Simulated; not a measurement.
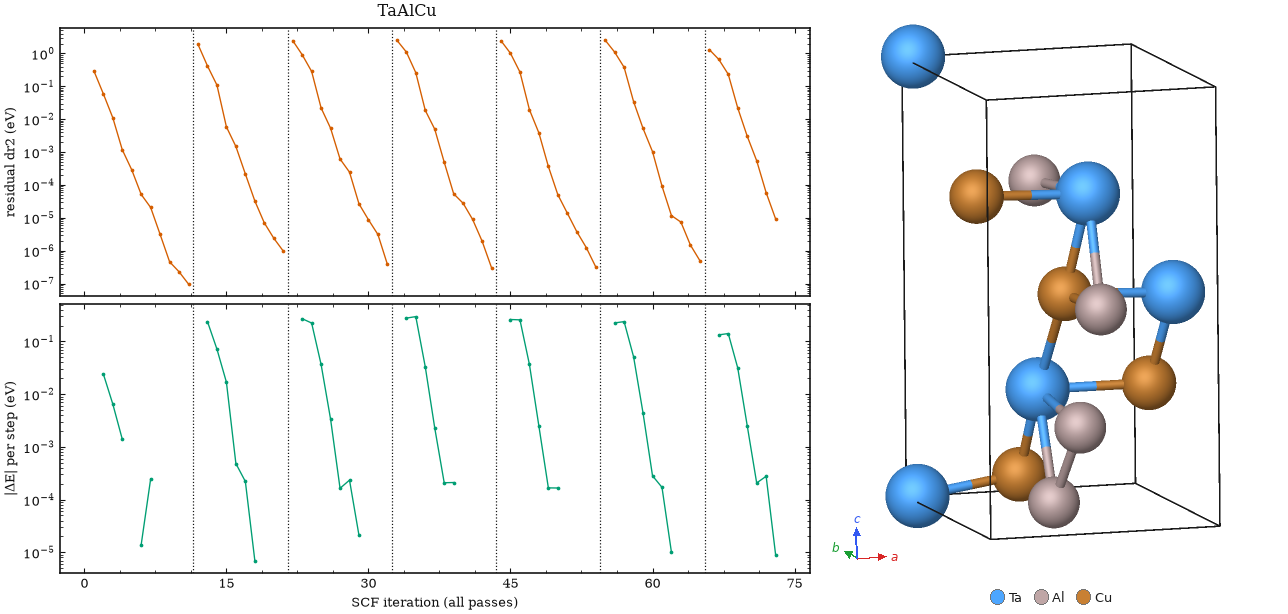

Beside the plot: the structure.

The plot shows the SCF iterations of a calculation: density residual dr2, step-to-step change of the Harris–Foulkes energy. Each stretch between dotted lines is the SCF of one geometry step of a relaxation. Energy differences below 3 × 10⁻⁶ eV aren't drawn. The starting density is a sum of atomic densities corrected by a trained network.

System: TaAlCu (P1, 12 atoms in the cell).
Method: DFT PBE, scalar-relativistic, plane waves, PAW; cutoff 420 eV, 4×4×4 k-mesh, Gaussian smearing of 0.2 eV.

### Was self-consistency reached?

It was still iterating, at step 73, when the time limit ended it. There are 7 passes, of 11, 10, 11, 11, 11, 11 and 8 iterations. In pass 7, the residual is still falling at the last step (down to 9 × 10⁻⁶).

Run time: the PBE cell relaxation behind this (12 atoms in its input) was stopped at its time limit after 9.4 min of wall time on one thread of Intel Xeon at 2.7 GHz, with a peak memory of 0.83 GiB. The host was shared, so the time is rough. The program was a development build.
